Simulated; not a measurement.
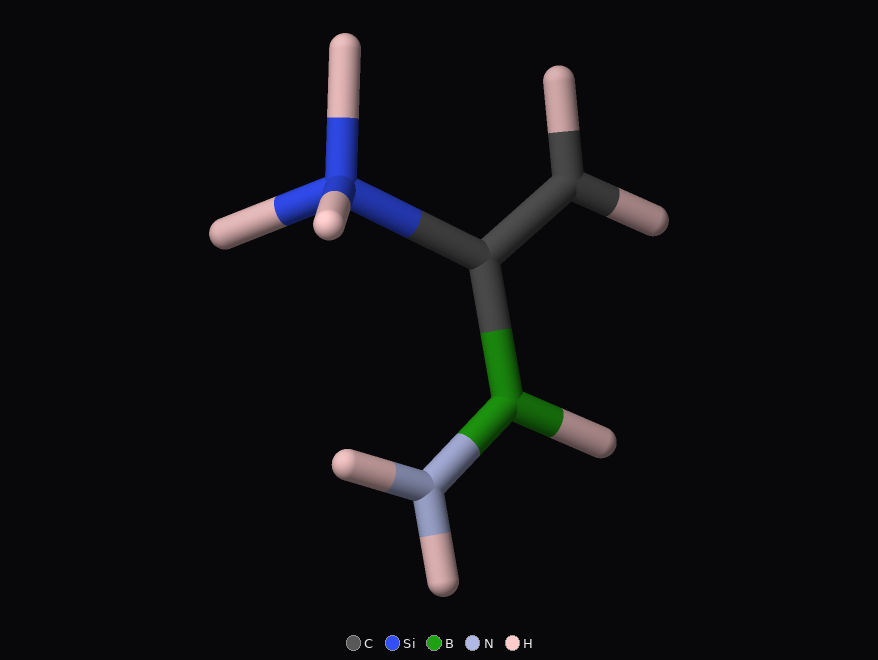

The computed geometry is a stationary point of PBE0-D4/def2-TZVP, a saddle point of order 1. Program: an electronic-structure code.

At this fixed geometry, give dipole (D), HOMO–LUMO gap (eV) at these levels: B3LYP-D4/def2-TZVPP; PBE-D4/def2-TZVPP; r2SCAN-D4/def2-TZVPP; ωB97M-V/def2-TZVPP.

```csv
level,dipole (D),HOMO–LUMO gap (eV)
B3LYP-D4/def2-TZVPP,1.10,6.32
PBE-D4/def2-TZVPP,1.22,4.66
r2SCAN-D4/def2-TZVPP,1.14,5.06
ωB97M-V/def2-TZVPP,1.07,11.05
```

Timing: 4 timed runs behind this (inputs of 13 atoms) took 2.8 to 13 s of wall time each, on 4 threads of Arm Neoverse V1. The hosts were shared, so the times are rough. The program was a development build.
